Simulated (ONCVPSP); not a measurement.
# Ge: generating and testing an ONCV potential

Aim: build the potential from the settings below, then test how well it stands in for the atom: other configurations, scattering, ghost states and the plane-wave cutoff that it needs.

Program: ONCVPSP 4.0.1. Reference atom: PBEsol, scalar-relativistic, spherical and spin-unpolarised. All values are calculated.

### Step 1. Starting point

The settings as typed:

```
element                 : germanium (Ge, Z = 32)
type                    : optimised norm-conserving Vanderbilt (ONCV)
frozen core             : [Ne]
valence charge          : 22
reference configuration : 3s2 3p6 3d10 4s2 4p2
partial waves           : 3s+4s: rc 0.85 bohr, ncon 4, nbas 9, qcut 11.8 1/bohr, 2 projectors; 3p+4p: rc 1.25 bohr, ncon 4, nbas 8, qcut 11.5 1/bohr, 2 projectors; 3d: rc 1.05 bohr, ncon 4, nbas 9, qcut 14.8 1/bohr, 2 projectors, debl 0.6 Ha
local potential         : polynomial inside 0.55 bohr (lpopt 5, dvloc0 6 Ha)
core correction         : not asked for
```

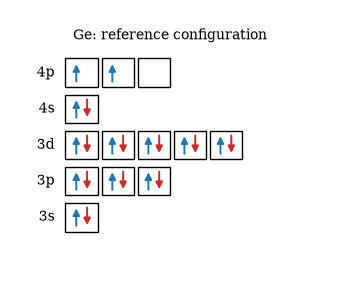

The outer shells as boxes. The arrows follow Hund's rule for the drawing; the calculation itself is spin-unpolarised.

### Step 2. Generating the potential

The input, Ge.dat:

```
# ATOM AND REFERENCE CONFIGURATION
# atsym  z   nc   nv     iexc    psfile
  Ge 32.00    3    5  -116133      upf
#
#   n    l    f
    1    0    2.00
    2    0    2.00
    2    1    6.00
    3    0    2.00
    3    1    6.00
    3    2   10.00
    4    0    2.00
    4    1    2.00
#
# PSEUDOPOTENTIAL AND OPTIMIZATION
# lmax
    2
#
#   l,   rc,      ep,       ncon, nbas, qcut
    0    0.85    0.00    4    9   11.80
    1    1.25    0.00    4    8   11.50
    2    1.05    0.00    4    9   14.80
#
# LOCAL POTENTIAL
# lloc, lpopt,  rc(5),   dvloc0
    4    5    0.55    6.00
#
# VANDERBILT-KLEINMAN-BYLANDER PROJECTORs
# l, nproj, debl
    0    2    1.40
    1    2    0.50
    2    2    0.60
#
# MODEL CORE CHARGE
# icmod, fcfact, rcfact
    0    0.00    0.00
#
# LOG DERIVATIVE ANALYSIS
# epsh1, epsh2, depsh
   -8.00    5.00    0.04
#
# OUTPUT GRID
# rlmax, drl
    6.00    0.01
#
# TEST CONFIGURATIONS
# ncnf
    4
# nvcnf
#   n    l    f
    5
    3    0    2.00
    3    1    6.00
    3    2   10.00
    4    0    2.00
    4    1    1.00
#
    5
    3    0    2.00
    3    1    6.00
    3    2   10.00
    4    0    2.00
    4    1    0.00
#
    5
    3    0    2.00
    3    1    6.00
    3    2   10.00
    4    0    1.00
    4    1    0.00
#
    5
    3    0    2.00
    3    1    6.00
    3    2   10.00
    4    0    2.00
    4    1    1.50
#
```

On the command line:

```sh
$ oncvpsp.x < Ge.dat > Ge.out
```

The output, Ge.out (without the consistency checks and plot data):

```text
ONCVPSP  (Optimized Norm-Conservinng Vanderbilt PSeudopotential)
scalar-relativistic version 4.0.1

#   n    l    f        energy (Ha)
    1    0    2.00    -4.0247926E+02
    2    0    2.00    -5.0369946E+01
    2    1    6.00    -4.4028549E+01
    3    0    2.00    -6.1781554E+00
    3    1    6.00    -4.2418163E+00
    3    2   10.00    -1.0772108E+00
    4    0    2.00    -4.3157489E-01
    4    1    2.00    -1.4321623E-01

Reference configufation results
  iterations    26
  all-electron total energy (Ha)   -2.09729404D+03

Begin loop to  construct optimized pseudo wave functions
and semi-local pseudopoentials for all angular momenta

Calculating optimized projector #   1

 for l=   0

    Fraction of norm inside rc  0.842765
    Optimizing pswf for qcut=  11.81 a_B^-1,  ecut=  69.77 Ha
    Residual kinetic energy error=  2.94D-04 Ha

    Energy error per electron        Cutoff
         Ha          eV             Ha
         0.01000     0.27211       50.14
         0.00100     0.02721       62.92
         0.00010     0.00272      151.31
         0.00001     0.00027      335.13

Calculating optimized projector #   2

 for l=   0

    Fraction of norm inside rc  0.036538
    Optimizing pswf for qcut=  11.81 a_B^-1,  ecut=  69.77 Ha
    Residual kinetic energy error=  8.27D-05 Ha

    Energy error per electron        Cutoff
         Ha          eV             Ha
         0.01000     0.27211       38.18
         0.00100     0.02721       55.79
         0.00010     0.00272       68.82
         0.00001     0.00027      152.02

Calculating optimized projector #   1

 for l=   1

    Fraction of norm inside rc  0.972766
    Optimizing pswf for qcut=  11.51 a_B^-1,  ecut=  66.25 Ha
    Residual kinetic energy error=  1.40D-06 Ha

    Energy error per electron        Cutoff
         Ha          eV             Ha
         0.01000     0.27211       40.48
         0.00100     0.02721       49.10
         0.00010     0.00272       56.00
         0.00001     0.00027       61.58

Calculating optimized projector #   2

 for l=   1

    Fraction of norm inside rc  0.042328
    Optimizing pswf for qcut=  11.51 a_B^-1,  ecut=  66.25 Ha
    Residual kinetic energy error=  4.65D-07 Ha

    Energy error per electron        Cutoff
         Ha          eV             Ha
         0.01000     0.27211       29.55
         0.00100     0.02721       41.14
         0.00010     0.00272       50.62
         0.00001     0.00027       58.00

WARNING wellstate: negative energy specified for n= 4 l=  2
WARNING scattering state with energy  0.25000000
WARNING will be used for the first projector

   Wellstate for l =  2  n =  4
     eigenvalue =   0.2500
     asymptotic potential =   0.7500
     half-point radius =  6.3032

Calculating optimized projector #   1

 for l=   2

    Fraction of norm inside rc  0.826066
    Optimizing pswf for qcut=  14.80 a_B^-1,  ecut= 109.56 Ha
    Residual kinetic energy error=  9.26D-06 Ha

    Energy error per electron        Cutoff
         Ha          eV             Ha
         0.01000     0.27211       78.37
         0.00100     0.02721       90.53
         0.00010     0.00272       99.75
         0.00001     0.00027      110.72

Calculating optimized projector #   2

 for l=   2

    Fraction of norm inside rc  0.018128
    Optimizing pswf for qcut=  14.80 a_B^-1,  ecut= 109.56 Ha
    Residual kinetic energy error=  7.93D-07 Ha

    Energy error per electron        Cutoff
         Ha          eV             Ha
         0.01000     0.27211       55.51
         0.00100     0.02721       74.59
         0.00010     0.00272       88.68
         0.00001     0.00027       99.35

Construct Vanderbilt / Kleinmman-Bylander projectors

B matrix Hermiticity error, ll=   0
   1   2    1.0700E-03

  Orthonormal projector coefficients  3.3737E+01  5.1593E+00

B matrix Hermiticity error, ll=   1
   1   2    4.6090E-04

  Orthonormal projector coefficients  1.1410E+01 -3.1877E+00

B matrix Hermiticity error, ll=   2
   1   2    1.0395E-04

  Orthonormal projector coefficients -9.3341E+00 -4.6870E+00

Pseudoatom total energy -288.083985

Diagnostic tests using Vanderbilt-Kleinman-Bylander pseudopotentials
  1 or more projectors used as specified by nproj input data

   l    rcore       rmatch      e in        delta e   norm test  slope test

   0   0.8510183   0.8768570  -6.1781554  -0.0000317   1.0002980   1.0003190
   0   0.8510183   0.8768570  -0.4315749   0.0000297   1.0001473   1.0001286

   1   1.2554737   1.2935926  -4.2418163  -0.0000295   1.0003094   1.0002912
   1   1.2554737   1.2935926  -0.1432162   0.0000066   1.0000427   1.0000454

   2   1.0555193   1.0875672  -1.0772108  -0.0000179   1.0002104   1.0002361
   2   1.0555193   1.0875672   0.2500000  -0.0000064   1.0003802   1.0003802

 Testing for bound ghosts
   n   l    E NL Schr. Eq   E Basis Diag.   E Cutoff

   1   0       -6.178187       -6.178116    482.43
   2   0       -0.431545        0.064496    482.43

   2   1       -4.241846       -4.241828    193.43
   3   1       -0.143210        0.012456    193.43

   3   2       -1.077229       -1.075572    398.20

 Testing for highly-localized positive-energy ghosts
       l    <radius>/rc     E Basis Diag.   E Cutoff

       0        0.987314       24.775901    482.43  WARNING - GHOST(+)

Test configuration 0

   n   l     f        eae           eps        diff
   1   0  2.0000 -402.47925915
   2   0  2.0000  -50.36994596
   2   1  6.0000  -44.02854919
   3   0  2.0000   -6.17815540   -6.17818707   -3.17D-05
   3   1  6.0000   -4.24181632   -4.24184585   -2.95D-05
   3   2 10.0000   -1.07721084   -1.07722877   -1.79D-05
   4   0  2.0000   -0.43157489   -0.43154514    2.97D-05
   4   1  2.0000   -0.14321623   -0.14320967    6.57D-06

    Total energies and differences
      AE_ref= -2.09729404D+03  AE_tst= -2.09729404D+03  dif=  0.00D+00
      PS_ref= -2.88083985D+02  PS_tst= -2.88083985D+02  dif= -7.56D-12
      PSP excitation error=  7.56D-12

Test configuration 1

   n   l     f        eae           eps        diff
   1   0  2.0000 -402.81481964
   2   0  2.0000  -50.70273372
   2   1  6.0000  -44.36169648
   3   0  2.0000   -6.51055147   -6.51061224   -6.08D-05
   3   1  6.0000   -4.57423367   -4.57424359   -9.92D-06
   3   2 10.0000   -1.40889149   -1.40896427   -7.28D-05
   4   0  2.0000   -0.73106627   -0.73102897    3.73D-05
   4   1  1.0000   -0.41368296   -0.41366857    1.44D-05

    Total energies and differences
      AE_ref= -2.09729404D+03  AE_tst= -2.09702014D+03  dif=  2.74D-01
      PS_ref= -2.88083985D+02  PS_tst= -2.87810057D+02  dif=  2.74D-01
      PSP excitation error= -2.63D-05

Test configuration 2

   n   l     f        eae           eps        diff
   1   0  2.0000 -403.22436181
   2   0  2.0000  -51.10592045
   2   1  6.0000  -44.76566347
   3   0  2.0000   -6.91266269   -6.91282063   -1.58D-04
   3   1  6.0000   -4.97630339   -4.97630182    1.57D-06
   3   2 10.0000   -1.80910453   -1.80931561   -2.11D-04
   4   0  2.0000   -1.07613442   -1.07608290    5.15D-05

    Total energies and differences
      AE_ref= -2.09729404D+03  AE_tst= -2.09645239D+03  dif=  8.42D-01
      PS_ref= -2.88083985D+02  PS_tst= -2.87242257D+02  dif=  8.42D-01
      PSP excitation error= -8.21D-05

Test configuration 3

   n   l     f        eae           eps        diff
   1   0  2.0000 -403.75293915
   2   0  2.0000  -51.62171909
   2   1  6.0000  -45.28256486
   3   0  2.0000   -7.42891696   -7.42940584   -4.89D-04
   3   1  6.0000   -5.49206982   -5.49235293   -2.83D-04
   3   2 10.0000   -2.31953567   -2.32032795   -7.92D-04
   4   0  1.0000   -1.48424128   -1.48414709    9.42D-05

    Total energies and differences
      AE_ref= -2.09729404D+03  AE_tst= -2.09517392D+03  dif=  2.12D+00
      PS_ref= -2.88083985D+02  PS_tst= -2.85963710D+02  dif=  2.12D+00
      PSP excitation error= -1.54D-04

Test configuration 4

   n   l     f        eae           eps        diff
   1   0  2.0000 -402.63642531
   2   0  2.0000  -50.52612253
   2   1  6.0000  -44.18485837
   3   0  2.0000   -6.33420474   -6.33424391   -3.92D-05
   3   1  6.0000   -4.39788099   -4.39790022   -1.92D-05
   3   2 10.0000   -1.23302702   -1.23306313   -3.61D-05
   4   0  2.0000   -0.57417100   -0.57413800    3.30D-05
   4   1  1.5000   -0.27169449   -0.27168469    9.80D-06

    Total energies and differences
      AE_ref= -2.09729404D+03  AE_tst= -2.09719096D+03  dif=  1.03D-01
      PS_ref= -2.88083985D+02  PS_tst= -2.87980899D+02  dif=  1.03D-01
      PSP excitation error= -9.21D-06
```

It took 3.8 s on 1 thread, shared host.

The projector energies used in the d channel were -1.077, 0.250 Ha; the program set a typed value aside.

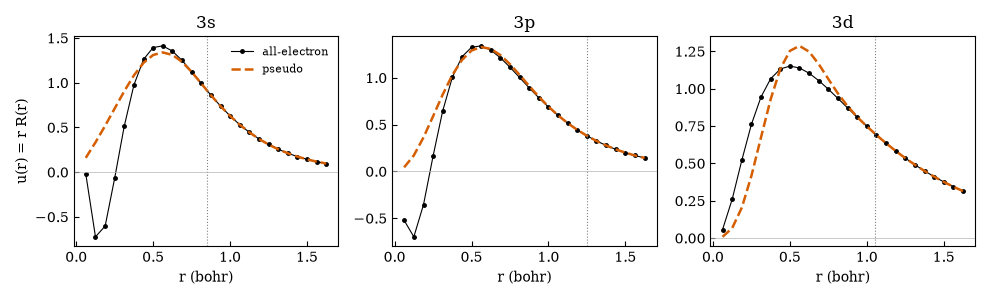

All-electron and pseudo partial waves (3s, 3p, 3d), with the matching radii dotted. The curves join 26 sampled radii, too few to resolve the innermost nodes.

### Step 3. The configuration tests of the same run

Energies count from the reference configuration 3s2 3p6 3d10 4s2 4p2; the error is all-electron less pseudo.

```tsv
valence configuration	charge	ΔE all-electron (eV)	error AE − PS (meV)
3s2 3p6 3d10 4s2 4p1	+1	7.453	-0.7
3s2 3p6 3d10 4s2 4p0	+2	22.902	-2.2
3s2 3p6 3d10 4s1 4p0	+3	57.691	-4.2
3s2 3p6 3d10 4s2 4p1.5	+0.5	2.805	-0.3
```

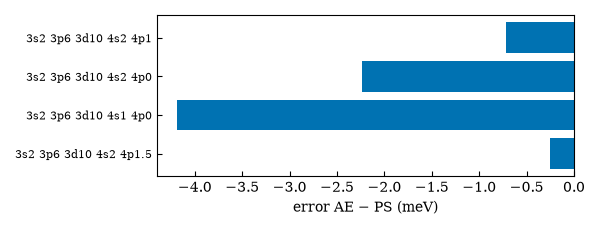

Error of the potential in each test configuration.

### Step 4. Logarithmic derivatives

Taken from the files of the generation run. The phase is arctan(r·R′/R) of the radial function R, unwrapped, with energies in Ha. A pole is an energy at which the radial function vanishes at the test radius. The pseudo phase is shifted by a multiple of π to meet the all-electron one at the reference energy. Levels narrower than the energy grid can be missing from the poles. The last column is the largest difference on the grid between −0.5 and +0.5 Ha.

| channel | radius (bohr) | reference (Ha) | poles AE | poles PS | window around the reference with phases within 0.05 rad (Ha) | largest difference near zero (rad) |
| --- | --- | --- | --- | --- | --- | --- |
| s | 0.86 | -0.43 | -2.98 | -2.98 | the whole range | 0.000 |
| p | 1.27 | -0.14 | -3.88 | -3.88 | the whole range | 0.000 |
| d | 1.07 | -1.08 | 0.12 | 0.12 | the whole range | 0.000 |

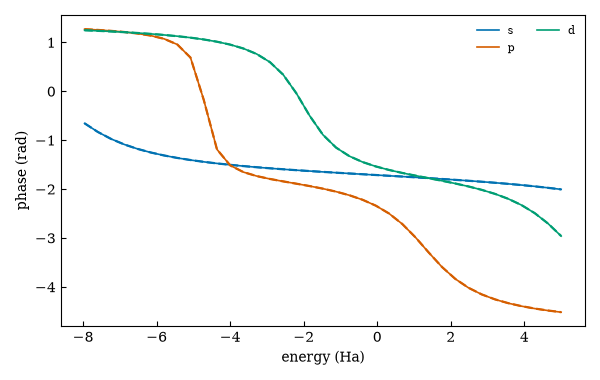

Phases by channel: all-electron solid, pseudo dashed.

### Step 5. Convergence and ghost test

From the same output: the cutoffs (Ha) at which the residual kinetic energy of the hardest occupied pseudo-wave falls to 1 and 0.1 mHa per electron are 91 Ha and 151 Ha.

The program's own ghost test: no bound ghost flagged; GHOST(+) flagged for s at 674.2 eV.

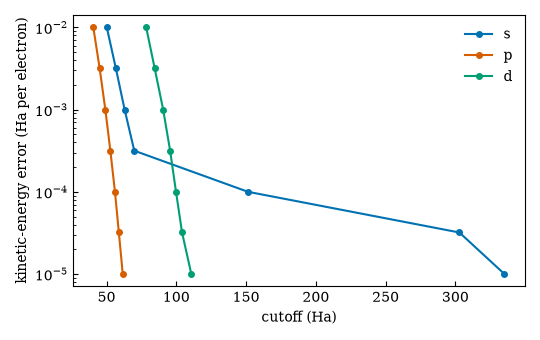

Convergence profile of the first projector's wave in each channel.

### Step 6. Results

| quantity | value |
| --- | --- |
| cutoffs for 1 and 0.1 mHa per electron, occupied waves | 91 Ha and 151 Ha |
| bound ghosts | none found |
| GHOST(+) flags | s at 674 eV |
| largest test error (AE − PS) | -4.2 meV, for 3s2 3p6 3d10 4s1 4p0 |
| largest phase difference near zero energy, channels read | 0.000 rad |
| projector energies reset by the program | d: -1.077, 0.250 Ha |

In words: By total energies transferability is very good: the largest error is 4.2 meV on 57.7 eV, for 3s2 3p6 3d10 4s1 4p0. It counts as very hard, with 91 Ha needed at the looser tolerance. At the looser tolerance the 3d wave is the slowest; 3s needs 63 Ha. It is free of bound ghosts as far as tested. Near zero energy the phases of the channels with partial waves agree within 0.001 rad. The program also flags highly localised states, GHOST(+) (s). All of this concerns the isolated atom, not yet a solid.
